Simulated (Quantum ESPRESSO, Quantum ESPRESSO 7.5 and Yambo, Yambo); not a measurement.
# GeH (chair-type functionalised monolayer): Bethe-Salpeter spectra with Yambo

Aim: the absorption spectrum of GeH (chair-type functionalised monolayer) with electron-hole interaction, and what each part of the kernel does.

Method: PBE and many-body steps on it, plane waves, in Quantum ESPRESSO 7.5 and Yambo 5.3.0.

### Step 1. Starting point

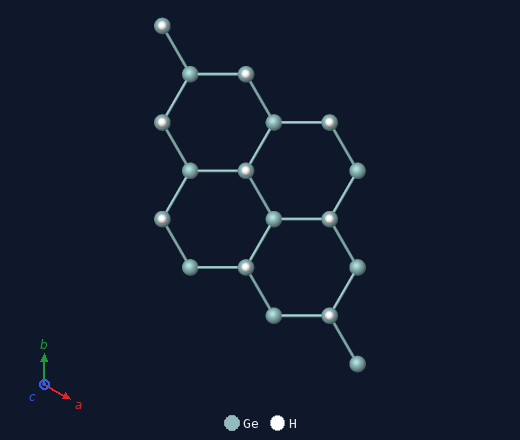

The cell as given, from above (germanium teal, hydrogen white). 3×3×1 cells are drawn.

The cell holds 4 atoms: 2 Ge and 2 H. Cell: a = 4.071 Å, b = 4.071 Å, c = 17.000 Å, α = 90.0°, β = 90.0°, γ = 120.0°. Vacuum lies along c.

The structure was relaxed with PBE. The runs that relaxed it are not among those shown.

### Step 2. Empty states on the mesh, 6×6×1 mesh, 137 bands

This step: Quantum ESPRESSO 7.5; DFT, PBE, plane waves, norm-conserving pseudopotentials.

The sums over transitions need many empty states on a uniform mesh; this step solves for them.

File pw.in:

```
&control
  calculation = 'nscf'
  prefix = 'x'
  outdir = 'o'
  pseudo_dir = 'pseudo'
/
&system
  ibrav = 0
  nat = 4
  ntyp = 2
  ecutwfc = 116.0
  nbnd = 137
  force_symmorphic = .true.
/
&electrons
  conv_thr = 1e-9
  electron_maxstep = 80
  diago_full_acc = .true.
  diago_thr_init = 5e-6
/
ATOMIC_SPECIES
  Ge 72.63 Ge.upf
  H 1.008 H.upf
CELL_PARAMETERS angstrom
  4.0713161143 -0.0000000001 0.0000000000
  -2.0356580571 3.5258631818 0.0000000000
  0.0000000000 0.0000000000 17.0000000000
ATOMIC_POSITIONS crystal
  Ge 0.3333333333 0.6666666667 0.5216208594
  Ge 0.6666666667 0.3333333333 0.4783791406
  H 0.3333333333 0.6666666667 0.6128782316
  H 0.6666666667 0.3333333333 0.3871217684
K_POINTS automatic
  6 6 1 0 0 0
```

The run is started by

```console
$ OMP_NUM_THREADS=1 mpirun -n 4 pw.x -nk 4 -in pw.in > pw.out
```

Output:

```text
Program PWSCF v.7.5 starts

     This program is part of the open-source Quantum ESPRESSO suite
     for quantum simulation of materials; please cite
         "P. Giannozzi et al., J. Phys.:Condens. Matter 21 395502 (2009);
         "P. Giannozzi et al., J. Phys.:Condens. Matter 29 465901 (2017);
         "P. Giannozzi et al., J. Chem. Phys. 152 154105 (2020);
     in publications or presentations arising from this work. More details at

     Atomic positions and unit cell read from directory:
     o/x.save/

     Message from routine setup:
[...]
-165.0928-165.0918-112.2409-112.2390-112.2334-112.2313-112.1937-112.1934
[...]
20.2596  20.3841  20.7849  21.0222  21.2818  21.4022  21.4307  21.9081
     [... 6 further rows ...]
    33.0644  33.2349  33.3223  33.6353  33.6678  33.7355  33.8782  33.9240
    34.1381

          k =-0.0000-0.5774 0.0000 ( 34740 PWs)   bands (ev):

     [... further k-points ...]

     highest occupied, lowest unoccupied level (ev):    -2.0913   -1.0835

     XML data file, pseudopotentials, collected wavefunctions

=------------------------------------------------------------------------------=
   JOB DONE.
=------------------------------------------------------------------------------=
```

Elapsed: 1.7 min, on 4 MPI ranks of Arm Neoverse V1, shared host; peak memory 2.1 GiB.

This step gave:

```yaml
gap: 1.008 eV
k_of_the_valence_top: 0, 0, 0
k_of_the_conduction_bottom: 0, 0, 0
least_direct_gap: 1.008 eV
k_points_computed: 7
lowest_point_of_the_top_converged_band_above_the_valence_top: 35.09 eV
```

On this mesh the gap is 1.008 eV.

The density comes from a self-consistent run that is not shown.

### Step 3. Conversion and set-up

This step: Yambo 5.3.0; conversion and set-up on PBE, plane waves, norm-conserving pseudopotentials.

The states are converted to the many-body program's format and the q mesh is built.

The run is started by

```console
$ (cd o/x.save; p2y > p2y.log; mv SAVE ../..); yambo > setup.log
```

Output:

```text
 Yambo, version 5.3.0

 [02] CORE Variables Setup
 =========================

  [02.01] Unit cells
  ==================

  Cell kind             :  HCP
  Atoms in the cell     :  Ge  H
  number of Ge atoms    :  2
  number of H  atoms    :  2

  List of atomic masses
  Mass of Ge    :  72.63000
  Mass of H     :  1.008000

  List of atomic coordinates    : [cc]
  Ge1       : -0.32169E-09   4.4419       16.757      order 1
  Ge2       :   3.84684   2.22097  15.36809  order 2
  H1       : -0.32169E-09   4.4419       19.689      order 3
[...]
BZ  Q-points                                      :   36

 K/Q-points units:
 rlu = crystal or reduced units; cc = cartesian coordinates; iku = interal k-units

 Q [1]          [rlu]:  0.000000  0.000000  0.000000
 Q [2]          [rlu]: -0.18861E-17  0.16667       0.0000
 Q [3]          [rlu]: -0.37721E-17  0.33333       0.0000
 Q [4]          [rlu]:  0.56582E-17 -0.50000       0.0000
 Q [5]          [rlu]:  0.166667  0.166667  0.000000
 Q [6]          [rlu]:  0.166667  0.333333  0.000000
 Q [7]          [rlu]:  0.333333  0.333333  0.000000

  [03.01] X indexes
  =================

   [03.01.01] Sigma indexes
   ========================

 [06] Game Over & Game summary
```

### Step 4. Screening and self-energy, 6×6×1 mesh, 137 bands, screening to 108.8 eV

Now the one-shot GW correction: screening in the RPA, then the self-energy of the levels asked for.

This step: G0W0 on PBE, plane waves, norm-conserving pseudopotentials.

File gw1.in:

```
HF_and_locXC
gw0
dyson
ppa
em1d
rim_cut
rim_w
RandQpts= 3000000
RandGvec= 100 RL
CUTGeo= "slab z"
RandGvecW= 9 RL
EXXRLvcs= 116 Ry
VXCRLvcs= 464 Ry
Chimod= "HARTREE"
% BndsRnXp
 1 | 137 |
%
NGsBlkXp= 8 Ry
% LongDrXp
 1 | 1 | 0 |
%
% GbndRnge
 1 | 137 |
%
DysSolver= "n"
ExtendOut
PPAPntXp= 27.21138 eV
% QPkrange
 1 | 7 | 21 | 24 |
%
```

The run is started by

```console
$ OMP_NUM_THREADS=1 mpirun -n 4 yambo -F gw1.in -J gw1 -C gw1 > gw1.log
```

Output:

```text
 Yambo, version 5.3.0

 [02] CORE Variables Setup
 =========================

  [... cell, symmetries and grids as in the set-up ...]

  [02.05] Energies & Occupations
  ==============================

  [X] === General ===
  [X] Electronic Temperature                        :  0.000000  0.000000 [eV K]
  [X] Bosonic    Temperature                        :  0.000000  0.000000 [eV K]
  [X] Finite Temperature mode                       : no
  [X] El. density                                   :  0.18850E+24 [cm-3]
[...]
Sx RL components                                 :   34749

  QP @ state[ 1 ] K range                          :   1   7
  QP @ state[ 1 ] b range                          :  21  24
  GF energies kind                                 : Perdew, Burke & Ernzerhof(X)+Perdew, Burke & Ernzerhof(C)
  GF WF`s kind                                     : Perdew, Burke & Ernzerhof(X)+Perdew, Burke & Ernzerhof(C)
  Xs energies kind                                 : Perdew, Burke & Ernzerhof(X)+Perdew, Burke & Ernzerhof(C)
  Xs WF`s kind                                     : Perdew, Burke & Ernzerhof(X)+Perdew, Burke & Ernzerhof(C)

 [14] Game Over & Game summary
```

Numbers from this step:

- G0W0 gap on the mesh: 2.140 eV
- starting gap on the mesh: 1.008 eV
- k of the valence top: 0, 0, 0
- k of the conduction bottom: 0, 0, 0
- least direct G0W0 gap on the computed points: 2.140 eV

The gap on the mesh goes from 1.01 eV to 2.14 eV, a correction of +1.13 eV.

The gap opens by 1.132 eV; the next steps shift the empty bands rigidly by 1.132 eV.

### Step 5. Excitons

Light makes an electron and a hole together. The Bethe-Salpeter equation adds their screened attraction and their exchange, in a window of bands around the gap.

This step: Bethe-Salpeter equation on PBE with a scissors shift, plane waves, norm-conserving pseudopotentials.

File bse2.in:

```
optics
bss
bse
em1s
dipoles
rim_cut
rim_w
RandQpts= 3000000
RandGvec= 100 RL
CUTGeo= "slab z"
RandGvecW= 9 RL
Chimod= "HARTREE"
BSKmod= "SEX"
BSEmod= "resonant"
BSSmod= "d"
BSENGexx= 30 Ry
BSENGBlk= 6 Ry
% BSEQptR
 1 | 1 |
%
% BSEBands
 21 | 28 |
%
% BEnRange
 0 | 7 | eV
%
% BDmRange
 0.1 | 0.1 | eV
%
BEnSteps= 141
% BLongDir
 1 | 0 | 0 |
%
% BndsRnXs
 1 | 76 |
%
NGsBlkXs= 6 Ry
% LongDrXs
 1 | 1 | 0 |
%
% KfnQP_E
 1.132 | 1.0 | 1.0 |
%
WRbsWF
```

The run is started by

```console
$ OMP_NUM_THREADS=1 mpirun -n 4 yambo -F bse2.in -J bse2 -C bse2 > bse2.log
```

Output:

```text
 Yambo, version 5.3.0

 [02] CORE Variables Setup
 =========================

  [... cell, symmetries and grids as in the set-up ...]

  [02.05] Energies & Occupations
  ==============================

  [X] === General ===
  [X] Electronic Temperature                        :  0.000000  0.000000 [eV K]
  [X] Bosonic    Temperature                        :  0.000000  0.000000 [eV K]
  [X] Finite Temperature mode                       : no
  [X] El. density                                   :  0.18850E+24 [cm-3]
  [X] Fermi Level                                   : -2.091276 [eV]

  [X] === Gaps and Widths ===
  [X] Conduction Band Min                           :  1.007750 [eV]
  [X] Valence Band Max                              :  0.000000 [eV]
  [X] Filled Bands                                  :  23
  [X] Empty Bands                                   :   24  137
  [X] Direct Gap                                    :  1.007750 [eV]
  [X] Direct Gap localized at k                     :  1
  [X] Indirect Gap                                  :  1.007750 [eV]
  [X] Indirect Gap between kpts                     :  1  1
  [X] Last valence band width                       :  3.002820 [eV]
  [X] 1st conduction band width                     :  3.376807 [eV]

 [03] Transferred momenta grid and indexing
 ==========================================

 [BZ sampling] Q-grid is User defined and/or read from the database

 IBZ Q-points                                      :   7
 BZ  Q-points                                      :   36

 K/Q-points units:
 rlu = crystal or reduced units; cc = cartesian coordinates; iku = interal k-units

 Q [1]          [rlu]:  0.000000  0.000000  0.000000
 Q [2]          [rlu]: -0.18861E-17  0.16667       0.0000
 Q [3]          [rlu]: -0.37721E-17  0.33333       0.0000
 Q [4]          [rlu]:  0.56582E-17 -0.50000       0.0000
 Q [5]          [rlu]:  0.166667  0.166667  0.000000
 Q [6]          [rlu]:  0.166667  0.333333  0.000000
 Q [7]          [rlu]:  0.333333  0.333333  0.000000

  [03.01] X + BSE indexes
  =======================

   [03.01.01] Sigma indexes
   ========================

 [04] Coloumb potential Random Integration (RIM)
 ===============================================

 Performing RIM of v_slab

  [04.01] RIM initialization
  ==========================

  * Diagonal components only detected *

  8 x (sBL volume)        :  0.033472 [a.u.]
  sBZ random points       :  3000000
  Points outside the sBZ  :  24000829
  RL volume               :  0.150624 [a.u.]
  Integrated volume       :  0.150619 [a.u.]

  [04.02] RIM integrals
  =====================

  Gamma point sphere radius             :  0.036904 [a.u.]
  Points outside the sphere             :  2398884
  [Int_sBZ(q=0) 1/q^2]*(Vol_sBZ)^(-1/3) =:  7.533495
                                 should be <:  7.795600

  Summary of Coulomb integrals for non-metallic bands |Q|[au] RIM/Bare

  Q [1] 0.100000E-4 0.966378 * Q [2] 0.157168 1.019306
  Q [5] 0.272223 1.030430 * Q [3] 0.314336 1.027095
  Q [6] 0.415828 1.018589 * Q [4] 0.471504 1.015058
  Q [7] 0.544446 1.011461
  Non-periodic chartesian directions : none
  Optical renormalization            :  32.12534 [au]
  Polarizability dimension           : length

 [05] Coloumb potential CutOffslab
 =================================

 Cut directionsZ
 Slab Cutoff:Z
 Symmetry test passed : yes

 [WARNING] [Xs] User bands 1-76 break level degeneracy

 [06] External/Internal QP corrections
 =====================================

 [QP_apply] Action to be applied: USER defined scissor

  [06.01]  QP corrections report
  ==============================

  [K+QP] === General ===
  [K+QP] Electronic Temperature                     :  0.000000  0.000000 [eV K]
  [K+QP] Bosonic    Temperature                     :  0.000000  0.000000 [eV K]
  [K+QP] Finite Temperature mode                    : no
  [K+QP] El. density                                :  0.18850E+24 [cm-3]
  [K+QP] Fermi Level                                :  0.000000 [eV]

[...]
[WARNING] [r,Vnl^pseudo] included in position and velocity dipoles.

  [WARNING] In case H contains other non local terms, these are neglected

 [08] Static Dielectric Matrix
 =============================

 [WR./bse2//ndb.em1s]------------------------------------------------------------
  Brillouin Zone Q/K grids (IBZ/BZ)                :    7   36    7   36
  RL vectors                                       :   39853 [WF]
  Coulomb cutoff potential                         : slab z
  Electronic Temperature                           :  0.000000 [K]
  Bosonic    Temperature                           :  0.000000 [K]
  Static diel. fun.  energies                      : Perdew, Burke & Ernzerhof(X)+Perdew, Burke & Ernzerhof(C)
  wavefunctions                                    : Perdew, Burke & Ernzerhof(X)+Perdew, Burke & Ernzerhof(C)
  Global Gauge                                     : length
  X matrix size                                    :   379
  X band range                                     :    1   76
  X e/h energy range                               : -1.000000 -1.000000 [eV]
  X Time ordering                                  : T
  X Hxc Kernel                                     : HARTREE
  X Drude frequency                                :  0.000000  0.000000
  X poles                                          :  100.0000 [o/o]
  RL vectors in the sum                            :   39853
  [r,Vnl] included                                 : yes
  Field direction                                  :  0.707107E-5  0.707107E-5   0.00000
  BZ energy Double Grid                            : no
  BZ energy DbGd points                            : 0
  BZ Q point size factor                           : -1.000000
  X Optical Averaged directions                    : none

 [09] Bethe Salpeter Equation driver
 ===================================

 [WARNING] Coulomb cutoff at q=0. Default/Suggested Lkind= bar

  [09.01] Bethe Salpeter Equation @q1
  ===================================

   [09.01.01] Transition pre-analysis @q1
   ======================================

   [09.01.02] Transition Groups build-up @q1
   =========================================

   [BSK] Transition groups (total):  14
   [BSK] Size (resonant):   540
   [BSK]         (total):   540
   [BSK] N. of matrices :  1

   [09.01.03] Loading Dipoles @q1
   ==============================

   [09.01.04] Independent Particles properties @q1
   ===============================================

   Optical renormalization       :  32.12534 [a.u.]
   Polarizability dimension      : length

   ==========================================================

   [BSE] Exchange components :   4593
   [BSE] Correlation components :   379  1709

    [09.01.05.01] RIM-W interpolation
    =================================

    [WARNING] RIM-W works only for 2D semiconductors with slab cutoff
    Found compatible q grid: 2D
    q_min[ 1 ]:  0.16667      0.23454E-11   0.0000     [rlu]
     0.166667  0.083333  0.000000 [iku]
    q_min[ 2 ]:  0.18861E-17  0.16667       0.0000     [rlu]
     0.47270E-11  0.16667       0.0000     [iku]
    G-vectors :   9
    G-vectors loaded:   63
    Number of interpolated frequencies:  1

    Evaluating coefficients q = 0

    [09.01.05.02] RIM-W integrals
    =============================

    8 x (sBL volume)        :  0.033472 [a.u.]
    sBZ random points       :  3000000
    Points outside the sBZ  :  24000829
    RL volume               :  0.150624 [a.u.]
    Integrated volume       :  0.150619 [a.u.]

    [09.01.05.03] RIM integrals
    ===========================

    Comparison between head Wc = W - v averages: < Wc > [au] RIM-W/RIM

     < -Wc [Q = 1] > 0.347722E-1 0.768411E-4 * < -Wc [Q = 2] > 0.003589 0.003415
     < -Wc [Q = 3] > 0.598112E-3 0.581871E-3 * < -Wc [Q = 4] > 0.194398E-3 0.191478E-3
     < -Wc [Q = 5] > 0.896783E-3 0.869883E-3 * < -Wc [Q = 6] > 0.282677E-3 0.278761E-3
     < -Wc [Q = 7] > 0.133064E-3 0.132126E-3

    Comparison between head Wc = W - v averages: < Wc > [au] RIM-W/RIM

     < -Wc [G = 1,G`=0] > 0.347722E-1 0.768411E-4 * < -Wc [G = 2,G`=0] >-0.001723 0.000000
     < -Wc [G = 3,G`=0] >-0.001723 0.000000 * < -Wc [G = 4,G`=0] > 0.118118E-3  0.00000
     < -Wc [G = 5,G`=0] > 0.118105E-3  0.00000 * < -Wc [G = 6,G`=0] >-0.305836E-4  0.00000
     < -Wc [G = 7,G`=0] >-0.305700E-4  0.00000 * < -Wc [G = 8,G`=0] > 0.454912E-6  0.00000
     < -Wc [G = 9,G`=0] > 0.453702E-6  0.00000

    [09.01.05.04] Screened interaction header I/O
    =============================================

    [09.01.05.05] Main kernel loop
    ==============================

    [09.01.05.06] Wave-Function Phases
    ==================================

    [BSE] WF phases found       :  76.78571 [o/o]

   [09.01.06] BSE solver(s) @q1
   ============================

   [09.01.07] Diago Solver @q1
   ===========================

 [12] Game Over & Game summary
```

This step gave:

| Item | Value |
| --- | --- |
| transitions in the window | 540 |
| direct gap of the transition levels | 2.140 eV |
| lowest state | 1.350 eV |
| first strong exciton (over a fiftieth of the strongest listed) | 1.350 eV |
| binding of the lowest state below the direct gap | 0.7900 eV |

The lowest state lies at 1.350 eV, 0.790 eV under the direct gap.

Lines within 3 meV are set at the lowest of them, and the highest group, which the list may cut short, is left out; lines within 3 meV are set at the lowest of them, and the highest group, which the list may cut short, is left out. Exciton lines, with heights relative to the strongest:

```tsv
position (eV)	lines merged	strength, relative
1.350	2	100
3.127	2	64
3.167	1	0.0
3.244	1	0.0
3.266	2	0.0
3.553	3	19
3.678	3	0.0
3.799	1	0.0
3.857	3	0.6
4.253	2	0.0
4.471	1	0.0
```

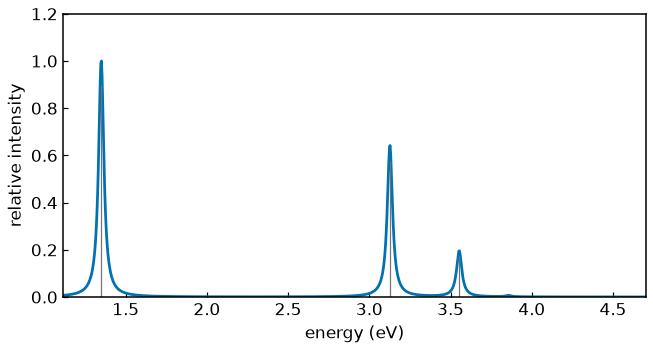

The exciton spectrum, broadened with Lorentzians of width 0.039 eV; bars mark the lines.

The Im polarisability of the sheet has structure finer than the step of the table below, so its rows give means over 0.25 eV, whole bins alone (the curve runs from 0 to 7 eV). Peaks (eV: height): BSE 1.350: 88.5, 3.150: 54.9; no electron-hole interaction 2.150: 74.7, 4.050: 34.7, 4.400: 34.7.

Sheet polarisability (bohr); field along x; broadening 0.1 eV; transition window only. Limits: finite bands, cutoff and mesh; no spin-orbit coupling; exciton not shown settled in the k mesh. Im polarisability of the sheet against photon energy; means over each step:

```tsv
photon energy (eV)	BSE	no electron-hole interaction
0.25	0.829	0.268
0.50	1.35	0.345
0.75	2.65	0.464
1.00	7.82	0.667
1.25	48.7	1.06
1.50	35.3	1.99
1.75	6.15	5.33
2.00	2.67	32.3
2.25	1.97	39.4
2.50	2.33	6.43
2.75	4.94	2.45
3.00	27.3	1.58
3.25	29.4	1.51
3.50	15.8	2.16
3.75	6.71	5.90
4.00	2.24	25.5
4.25	1.85	19.2
4.50	3.87	28.3
4.75	1.78	8.15
5.00	1.11	3.02
5.25	1.28	4.86
5.50	3.15	2.03
5.75	2.79	1.22
6.00	2.90	1.23
6.25	3.12	3.27
6.50	3.35	4.20
6.75	2.57	3.78
```

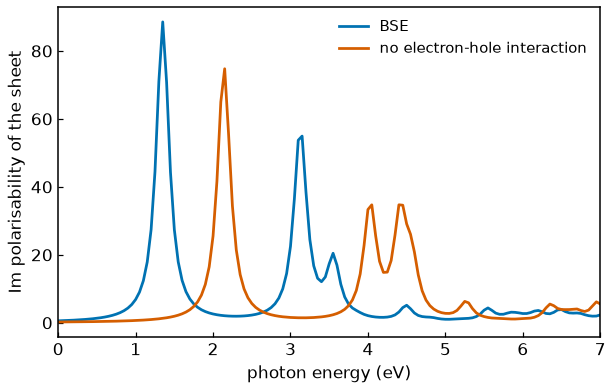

Im polarisability of the sheet, plotted against photon energy.

(Continued in part 2 of 4.)

[Paths, hosts, dates, memory and timing lines, banners, echoed tables and standing remarks are left out of the program output.]

[Logs are printed without paths, hosts, clocks, repeated set-up lines and the standing remarks that a program may print on its own settings, such as how far it seeks lower states.]

[Runs of the session that timed out or met a known fault of the program may be left out.]

[Hosts, paths, dates, database ids (printed as entryN), source tags and the programs' standing remarks are cut or masked in the printed files.]
